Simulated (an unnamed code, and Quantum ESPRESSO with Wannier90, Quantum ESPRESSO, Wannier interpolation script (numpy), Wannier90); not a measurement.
## free-standing triangular Fe monolayer, spacing 2.52 A in the unnamed code and in Quantum ESPRESSO with Wannier90

The same cell of free-standing triangular Fe monolayer, spacing 2.52 A goes through two programs. Which numbers are robust?

Main program and level: unnamed code, and Quantum ESPRESSO with Wannier90; PBEsol, plane waves, spinors with spin–orbit coupling; Wannier interpolation.

### Step 1. The structure

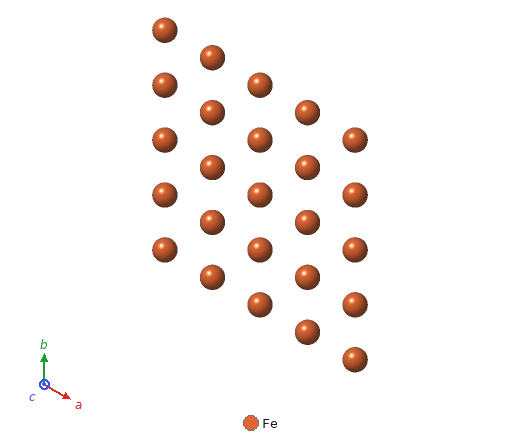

Start, viewed from above; iron orange. 4×4×1 cells are drawn. Some periodic images of atoms are drawn too.

The cell holds 1 atom: 1 Fe. Cell: a = 2.520 Å, b = 2.520 Å, c = 14.000 Å, α = 90.0°, β = 90.0°, γ = 120.0°. model lattice. Vacuum lies along c.

Coordinates:

```cif
data_structure
_symmetry_space_group_name_H-M 'P 1'
_symmetry_Int_Tables_number 1
_cell_length_a 2.5200
_cell_length_b 2.5200
_cell_length_c 14.0000
_cell_angle_alpha 90.000
_cell_angle_beta 90.000
_cell_angle_gamma 120.000
_cell_volume 76.99
loop_
_atom_site_label
_atom_site_type_symbol
_atom_site_fract_x
_atom_site_fract_y
_atom_site_fract_z
_atom_site_occupancy
Fe1 Fe 0.00000 0.00000 0.50000 1
```

 

### Step 2. SCF on spinors, the unnamed code

Anomalous and spin Hall currents need spin–orbit coupling here, so the states are spinors from the start. The run fixes the density and the energy scale for the windows of the Wannier step. With the coupling on, the direction of the moments lowers the symmetry and decides which components may be finite. A path through the zone is solved too, as a test for the model.

Starting order: parallel moments, majority spin along (0.00, 0.00, 1.00).

input.yaml

```yaml
crystal:
  lattice:
    - [2.52, 0.0, 0.0]
    - [-1.26, 2.182384, 0.0]
    - [0.0, 0.0, 14.0]
  atoms:
    - { symbol: Fe, position: [0.0, 0.0, 0.5], spin: 2.8, spin_axis: [0.0, 0.0, 1.0] }
kpoints:
  mp_grid: { grid: [9, 9, 1] }
  band_path:
    path:
      - [0.0, 0.0, 0.0]
      - [0.5000000015, -2.0e-09, 0.0]
      - [0.3333333343, 0.3333333303, 0.0]
      - [0.0, 0.0, 0.0]
    npoints: 15
scf:
  occupations: { method: fermi_dirac, width: 0.05 }
  n_extra_bands: 12
  max_iter: 120
hamiltonian:
  xc: pbesol
  pseudopotentials: { kind: nc_fr }
magnetization:
  noncollinear: true
  spin_orbit: true
basis:
  ecutwfc: 980.0
output:
  write_bands: true
  eigenvalues: true
checkpoint:
  write: ck
```

On the command line:

```
> dft run input.yaml --threads 2 --pin off --max-ram 6144MiB --backend cpu --events-out ev --progress --plain --runs-dir out
```

Numbers of over 12 decimals in the logs are rounded to 6 here.

Log:

```text
Warning: basis.ecutwfc = 980 eV is below the records' recommended 1224.512381 eV, and the density's cutoff is lower with it unless basis.ecutrho_ratio is high enough to keep the records' density cutoff: compare with a run at a higher cutoff
scf.n_extra_bands = 12 over 16 filled bands (N_el = 16.0): the run solves 28 bands
Engine: dft, aarch64-unknown-linux-gnu
Pseudopotentials: kind: nc_fr
[...]
k-point 0: bands = [... 12 lower, -3.3398, -2.4168, -2.3465, -1.3532, -1.0641, -0.7814, -0.7587, -0.6703, ... 8 higher]
  k-point 1: bands = [... 12 lower, -3.1876, -2.9112, -2.4196, -1.1840, -0.9781, -0.9306, -0.4896, -0.2745, ... 8 higher]
  k-point 2: bands = [... 12 lower, -3.5929, -2.6508, -2.5236, -1.4062, -1.3513, -0.6781, 0.1298, 0.5261, ... 8 higher]
  k-point 11: bands = [... 12 lower, -3.1894, -1.6584, -1.6157, -1.1373, -1.0876, 0.4062, 5.5302, 5.5791, ... 8 higher]
[key lines of the parts left out:]
SCF converged after 14 iterations
Magnetization: |M| = 2.9210 μB,  M = (+0.0000, +0.0000, +2.9210) μB
Free energy (F): -3404.904162 eV
Fermi energy:    -1.086032 eV
```

Elapsed: 25 s, on 2 threads of Arm Neoverse V2, shared host; peak memory 0.64 GiB; 50 s of CPU time.

Numbers from this step:

| Quantity | Value |
| --- | --- |
| Fermi energy | -1.086 eV |
| magnetization | 2.921 μB |

The run ends ferromagnetic, in the typed pattern.

The cutoff lies under the one recommended for these potentials, to save time; total energies need not be converged at it.

### Step 3. The Wannier set

The dense sums are done on a tight-binding model made from this coarse mesh. The frozen window covers the Fermi energy, where the model has to be best; the outer window reaches high to give the trial orbitals states to project on.

Trial orbitals: Fe 4s, Fe 4p and Fe 3d (18 spinor functions). The windows are counted from the Fermi energy of the run before: outer to 38.0 eV above it, frozen to 3.0 eV.

input.yaml, the sections that differ from step 2:

```yaml
kpoints:
  mp_grid: { grid: [9, 9, 1] }
checkpoint:
  read: ck
  post_process_only: true
output:
  wannier:
    kmesh: [6, 6, 1]
    projections:
      - { species: Fe, l: s, shell: 4 }
      - { species: Fe, l: p, shell: 4 }
      - { species: Fe, l: d, shell: 3 }
    seedname: w
    disentanglement: { window: [-7.26, 36.91], frozen_window: [-7.26, 1.91] }
# crystal, scf, hamiltonian, magnetization, basis: as in step 2
```

Log:

```text
[...]
Fe: the file doesn't list 4p, so it is added from the neutral free atom
[...]
Crystal: 1 atoms, lattice volume = 76.995 Å³
Basis set: ecut = 980 eV, 5387 PW (Γ)
Bands: 28, of which v1, the nominal top of the filled ones, is band 16 counted from 1 (15 counted from 0)
Symmetry: 12 space group operations + 12 with time reversal
[...]
k-points: 12 of 81 (time reversal used)
[...]
--- Band table (eV; the first three rows and the last of 12) ---
  k-point 0: bands = [... 12 lower, -3.3398, -2.4168, -2.3465, -1.3532, -1.0641, -0.7814, -0.7587, -0.6703, ... 8 higher]
  k-point 1: bands = [... 12 lower, -3.1876, -2.9112, -2.4196, -1.1840, -0.9781, -0.9306, -0.4896, -0.2745, ... 8 higher]
  k-point 2: bands = [... 12 lower, -3.5929, -2.6508, -2.5236, -1.4062, -1.3513, -0.6781, 0.1298, 0.5261, ... 8 higher]
  k-point 11: bands = [... 12 lower, -3.1894, -1.6584, -1.6157, -1.1373, -1.0876, 0.4062, 5.5302, 5.5791, ... 8 higher]
[key lines of the parts left out:]
Magnetization: |M| = 2.9210 μB,  M = (+0.0000, +0.0000, +2.9210) μB
Free energy (F): -3404.904162 eV
Fermi energy:    -1.086032 eV
```

Elapsed: 87 s, on 2 threads; peak memory 1.1 GiB.

The run wrote the overlaps, projections and energies for the next step.

### Step 4. Interpolation on dense meshes

The Berry curvature peaks sharply where spin–orbit coupling splits states near the Fermi energy, so the sum is repeated on finer meshes, and a temperature smooths the occupation step.

A script picks the subspace from the projections, lowers the spread by a short descent, and takes spin and orbital operators from the orthonormalised projections. Pairs of states closer than 0.02 eV are damped in the spin and orbital sums (the key broadening serves the optics alone). Meshes are rounded to multiples of the Wannier mesh, and the results are averaged over the point group, which imposes its zeros and equalities. The tops of the windows are set anew from the energies on the Wannier mesh. The cell holds 14.0 Å along the normal, vacuum included. Logs give S/cm of that cell; tables and results give the sheet's conductance, and components with a current or field along the normal have no meaning. The axis is that of the majority spin, which the programs print as a positive magnetization.

berry.in

```
seed = w
model = projections
fermi_energy = -1.08603
temperature = 300
threads = 2
electrons = 8
moments = -0.000 -0.000 2.767
meshes = 72 72 1  162 162 1  240 240 1
reduce_mesh = true
outer_window = -7.26 36.80
frozen_window = -7.26 1.91
subspace_iterations = 15
spread_steps = 150
start = atomic
broadening = 0.2
plane = -0.5 -0.5 -0.0  1 0 0  0 1 0
plane_points = 61
node_window = 0.2
node_mesh = 14
tight_binding_limit = true
bands_file = bands.tsv
path = 0 0 0  0.5 -2e-09 0  0.33333333 0.33333333 0  0 0 0
check_window = 1.5
```

On the command line:

```
> python berry.py berry.in
```

Log:

```text
Wannier interpolation of Berry-phase quantities

 bands 104, functions 18, k-points 36 (6 6 1), neighbours 8
 states in the outer window: 79 to 95; frozen: 10 to 14
 subspace: Omega_I = 13.0053 A^2 after 15 iterations; least singular value of the projections 8.24e-02; spread descent 150 steps; share on the trial orbitals 0.9559
 total spread 17.1630 A^2
   n      centre (A)                     spread (A^2)
   1   -0.1675    0.1543    7.8048     1.2364
   2    0.0234    0.0144    6.1301     1.2628
   3   -0.1660    0.1526    6.1932     1.2368
   4    0.0232    0.0122    7.8719     1.2638
   5    0.5933    0.0982    7.0033     1.3041
   6   -0.6000    0.0875    6.9970     1.2582
[...]
sums are averaged over 24 operations of the point group (12 with time reversal)
 Fermi level of the model for 8 electrons at 300 K: -1.1079 eV (-22 meV from the typed one)

 bands on the path within 1.5 eV of the Fermi level: miss against the run's own, r.m.s. 28.1 meV, largest 235 meV (480 levels)
 model ready after 4 s

 anomalous Hall conductivity at the Fermi level (S/cm)
   mesh            T = 0: yz          zx          xy    |  T: yz          zx          xy       seconds   points summed
   72   72    1          0.0         0.0      -317.0  |         0.0         0.0      -308.8       1.3      5184
  162  162    1          0.0         0.0      -417.4  |         0.0         0.0      -314.4       0.7      2700
  240  240    1          0.0         0.0      -413.0  |         0.0         0.0      -301.7       1.3      5544
 mesh 72 72 1: spin Hall z:xy x:yz y:zx    -117.9      -4.7       2.6; orbital     529.1    -338.7     -94.7; Nernst   0.000   0.000   0.651
 mesh 162 162 1: spin Hall z:xy x:yz y:zx    -127.8      -4.7       3.1; orbital     527.9    -338.8     -91.1; Nernst   0.000   0.000   0.322
 mesh 240 240 1: spin Hall z:xy x:yz y:zx    -126.0      -4.8       3.1; orbital     528.4    -339.4     -91.3; Nernst   0.000   0.000   0.137
 without the off-diagonal position elements, mesh 162 162 1, at T:         0.0         0.0      -306.6
 largest part removed by the averaging on the shifted mesh 72 72 1 (noise of model and mesh): ahc 0, shc 0, ohc 13

 at the Fermi level, T = 300 K: states below 8.000, density of states 1.227 /eV a cell
 anomalous Nernst conductivity yz zx xy (A/(m K)):     0.000     0.000     0.137
 plasma energies xx yy zz (eV):    3.918    3.918    0.000
 spin moment of the model (muB):    0.000    0.000    2.918
 orbital moment about the atoms (muB):   0.0000   0.0000   0.0765
 spin Hall conductivity ((hbar/e) S/cm); rows current, columns field
   x         0.0        0.0        0.0
             0.0        0.0       -4.8
             0.0       -3.1        0.0
   y         0.0        0.0        4.8
             0.0        0.0        0.0
             3.1        0.0        0.0
   z         0.0     -126.0        0.0
           126.0        0.0        0.0
             0.0        0.0        0.0
 orbital (atom-centred) Hall conductivity ((hbar/e) S/cm); rows current, columns field
   x         0.0        0.0        0.0
             0.0        0.0     -339.4
             0.0       91.3        0.0
   y         0.0        0.0      339.4
             0.0        0.0        0.0
           -91.3        0.0        0.0
   z         0.0      528.4        0.0
          -528.4        0.0        0.0
             0.0        0.0        0.0
[...]
curvature map on 61 x 61 points: largest |Omega| x y z (A^2)        0.3        0.2     3249.0

 touching points of neighbouring bands within 0.2 eV: 7 found (0 s; the search isn't exhaustive)
    k (fractional)              lower band  E-EF (eV)  Chern number
   0.1452  -0.0956   0.0000        9       0.126 line or unresolved
   0.1683  -0.0159   0.0000        8      -0.046 line or unresolved
  -0.0070   0.1651   0.0000        8      -0.051 line or unresolved
  -0.1453   0.0502   0.0000        9       0.126 line or unresolved
  -0.0216  -0.1072   0.0000        9       0.162 line or unresolved
   0.0863  -0.1694   0.0000        8       0.036 line or unresolved
  -0.1631   0.0037   0.0000        8      -0.048 line or unresolved

 done after 8 s
```

It took 8.8 s on 2 threads; peak memory 0.28 GiB; 13 s of CPU time.

Counting electrons on the dense mesh moves the Fermi energy by -22 meV from the typed one; the mesh and smearing of the self-consistent run and the miss of the model all enter. All sums of the script use the moved value.

The model follows the run's bands within 1.5 eV of the Fermi energy to 28 meV r.m.s. and 235 meV at worst, inside the 50 and 400 meV that were set as limits.

On the meshes from coarse to fine the Hall conductance at 300 K reads -1.116, -1.136 and -1.090 e²/h. The last step changes it by about 4 %.

On the meshes from coarse to fine the spin Hall component z:xy at 300 K reads -0.426, -0.462 and -0.455 (hbar/e) e²/h. The last step changes it by about 1 %, so at the Fermi energy the sum has settled for this model.

T = 300 K, mesh [240, 240, 1]. Anomalous Hall conductivity, xy against shift of the Fermi energy, zero at the neutral filling:

```
shift of the Fermi energy (eV)  anomalous Hall conductivity, xy (e²/h)
                          -1.4                                  -0.227
                          -1.2                                  -0.311
                          -1.0                                  -0.886
                          -0.8                                   -2.22
                          -0.6                                  -0.734
                          -0.4                                  -0.265
                          -0.2                                  -0.322
                           0.0                                   -1.09
                           0.2                                  -0.581
                           0.4                                   -1.01
                           0.6                                  -0.595
                           0.8                                  -0.222
                           1.0                                  -0.327
                           1.2                                  -0.300
                           1.4                                  -0.199
```

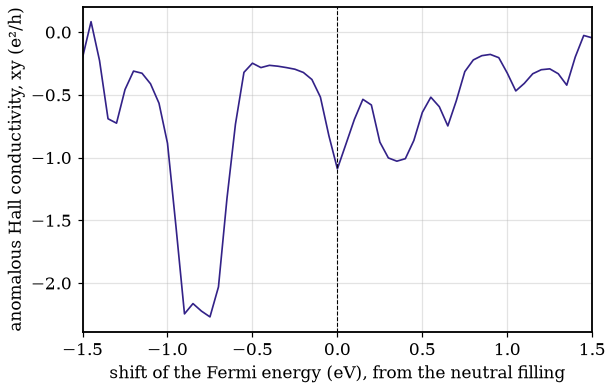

Anomalous Hall conductivity, xy against shift of the Fermi energy.

T = 300 K, mesh [240, 240, 1]. Table of spin Hall conductivity, z:xy by shift of the Fermi energy, zero at the neutral filling:

```
shift of the Fermi energy (eV)  spin Hall conductivity, z:xy ((hbar/e) e²/h)
                          -1.4                                         0.249
                          -1.2                                        0.0570
                          -1.0                                        -0.066
                          -0.8                                         0.568
                          -0.6                                         0.459
                          -0.4                                          0.14
                          -0.2                                        -0.013
                           0.0                                        -0.455
                           0.2                                        -0.145
                           0.4                                        -0.418
                           0.6                                       -0.0380
                           0.8                                        -0.029
                           1.0                                        -0.035
                           1.2                                       -0.0800
                           1.4                                        -0.112
```

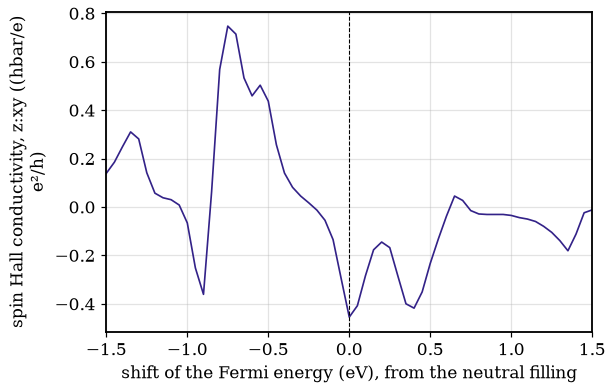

Spin Hall conductivity, z:xy, plotted against shift of the Fermi energy.

### Step 5. SCF on spinors, Quantum ESPRESSO

The second program starts from the same cell and the same pattern of moments (typed as fractions of the valence charge, somewhat larger).

Starting order: parallel moments, majority spin along (0.00, 0.00, 1.00).

scf.in

```
&control
  calculation = 'scf', prefix = 'w', outdir = './tmp', pseudo_dir = './pseudo'
/
&system
  ibrav = 0, nat = 1, ntyp = 1
  ecutwfc = 77
  occupations = 'smearing', smearing = 'fd', degauss = 0.003675
  nbnd = 29
  noncolin = .true., lspinorb = .true.
  starting_magnetization(1) = 0.262, angle1(1) = 0.0000, angle2(1) = 0.0000
/
&electrons
  conv_thr = 1e-09, mixing_beta = 0.4, mixing_mode = 'plain', electron_maxstep = 100
/
CELL_PARAMETERS angstrom
 2.52000000 0.00000000 0.00000000
 -1.26000000 2.18238400 0.00000000
 0.00000000 0.00000000 14.00000000
ATOMIC_SPECIES
 Fe 1.0 Fe.upf
ATOMIC_POSITIONS crystal
 Fe 0.00000000 0.00000000 0.50000000
K_POINTS automatic
 9 9 1 0 0 0
```

On the command line:

```
> OMP_NUM_THREADS=1 mpirun -n 2 pw.x -nk 2 -in scf.in > scf.out
```

Log:

```text
[excerpt: banner, timings and solver notes left out]
Program PWSCF v.7.5 starts
     bravais-lattice index     =            0
     lattice parameter (alat)  =       4.7621  a.u.
     unit-cell volume          =     519.5847 (a.u.)^3
     number of atoms/cell      =            1
     number of atomic types    =            1
     number of electrons       =        16.00
     number of Kohn-Sham states=           29
[...]
Called by *egterg:
     Called by h_psi:
     General routines
     Parallel routines
=------------------------------------------------------------------------------=
   JOB DONE.
=------------------------------------------------------------------------------=
=------------------------------------------------------------------------------=
   JOB DONE.
=------------------------------------------------------------------------------=
[key lines of the parts left out:]
total magnetization       =     0.00    -0.00     2.92 Bohr mag/cell
!    total energy              =    -250.26547584 Ry
the Fermi energy is    -1.0842 ev
convergence has been achieved in  11 iterations
```

Numbers from this step:

* Fermi energy: -1.084 eV
* magnetization: 0, 0, 2.92 μB
* absolute magnetization: 2.98 μB

The run ends ferromagnetic, in the typed pattern.

### Step 6. States on the Wannier mesh

This interface needs every point of a uniform mesh, without symmetry, and many empty states for the outer window.

nscf.in

```
&control
  calculation = 'nscf', prefix = 'w', outdir = './tmp', pseudo_dir = './pseudo', verbosity = 'low'
/
&system
  ibrav = 0, nat = 1, ntyp = 1
  ecutwfc = 77
  occupations = 'smearing', smearing = 'fd', degauss = 0.003675
  nbnd = 89
  noncolin = .true., lspinorb = .true.
  starting_magnetization(1) = 0.262, angle1(1) = 0.0000, angle2(1) = 0.0000
  nosym = .true., noinv = .true.
/
&electrons
  conv_thr = 1e-09, mixing_beta = 0.4, mixing_mode = 'plain', electron_maxstep = 100, diago_full_acc = .true.
/
CELL_PARAMETERS angstrom
 2.52000000 0.00000000 0.00000000
 -1.26000000 2.18238400 0.00000000
 0.00000000 0.00000000 14.00000000
ATOMIC_SPECIES
 Fe 1.0 Fe.upf
ATOMIC_POSITIONS crystal
 Fe 0.00000000 0.00000000 0.50000000
K_POINTS crystal
36
 0.0000000000 0.0000000000 0.0000000000 0.02777778
 0.0000000000 0.1666666667 0.0000000000 0.02777778
 0.0000000000 0.3333333333 0.0000000000 0.02777778
 ... (the rest of the uniform mesh)
```

On the command line:

```
> OMP_NUM_THREADS=1 mpirun -n 2 pw.x -nk 2 -in nscf.in > nscf.out
```

Log:

```text
[excerpt: banner, timings and solver notes left out]
[banner, memory and clock lines left out]
     bravais-lattice index     =            0
     lattice parameter (alat)  =       4.7621  a.u.
     unit-cell volume          =     519.5847 (a.u.)^3
     number of atoms/cell      =            1
     number of atomic types    =            1
     number of electrons       =        16.00
     number of Kohn-Sham states=           89
     kinetic-energy cutoff     =      77.0000  Ry
     charge density cutoff     =     308.0000  Ry
[...]
22.6929  22.7185  23.1277  23.2717  25.8150  25.8291  25.8557  25.8830
    26.1435  26.1998  26.3119  26.3999  27.8797  28.4381  29.9792  30.0463
    30.1739  30.3731  30.4227  30.6329  30.7448  30.7865  31.1871  31.2035
    31.4241  31.5690  32.3922  32.7968  33.3319  33.4222  33.5577  33.8299
    36.8206
     the Fermi energy is    -1.0825 ev
     (compare with:    -1.0842 eV, computed in scf)
     XML data file, pseudopotentials, collected wavefunctions
```

(Continued in part 2 of 2.)

[Logs and program files are shortened in this print: banners, set-up blocks, solver, clock and traceback lines can be left out without a mark of their own.]

[Logs are printed without paths, hosts, clocks, repeated set-up lines and the standing remarks that a program may print on its own settings, such as how far it seeks lower states.]

[Hosts, paths, dates, database ids (printed as entryN), source tags and the programs' standing remarks are cut or masked in the printed files.]

[Where a cell is said to come from a database of computed structures, the database is the Materials Project.]

[Lattice constants of own cells that a recipe calls measured were typed without a cited source.]
